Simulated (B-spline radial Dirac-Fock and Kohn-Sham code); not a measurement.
Americium in charge state +7 (Am⁷⁺), configuration [Xe] 4f14 5d10 5f3 6s2 6p5. The calculation used Dirac–Fock ΔSCF energies in intermediate coupling of the two holes, Coulomb rates, valence shells as spectators (a radial B-spline solver).

A figure with this caption is to be made: «The Auger multiplet of an M4 hole with both final holes in N45, lines labelled by the leading pair of holes and J, as sticks. Kinetic energies count from the vacuum level; very weak lines are left out. Lines are named by their largest jj component, which in light atoms can differ from the customary names.» What will it show?

The strongest line is M4-N4N5 J=4 at 2.2151 keV (29 % of the multiplet), followed by M4-N4N4 J=2 at 2.1695 keV (26 %), M4-N4N5 J=3 at 2.2230 keV (14 %), M4-N4N5 J=2 at 2.2181 keV (13 %). The lines shown span 2.157 keV to 2.268 keV.

The computed plot:

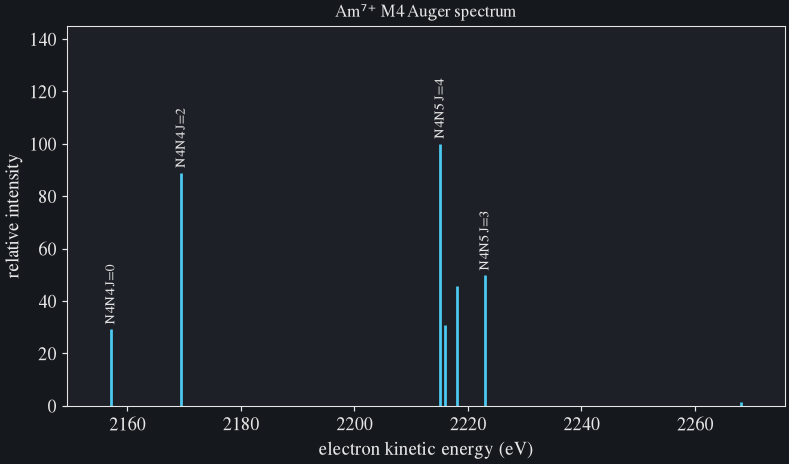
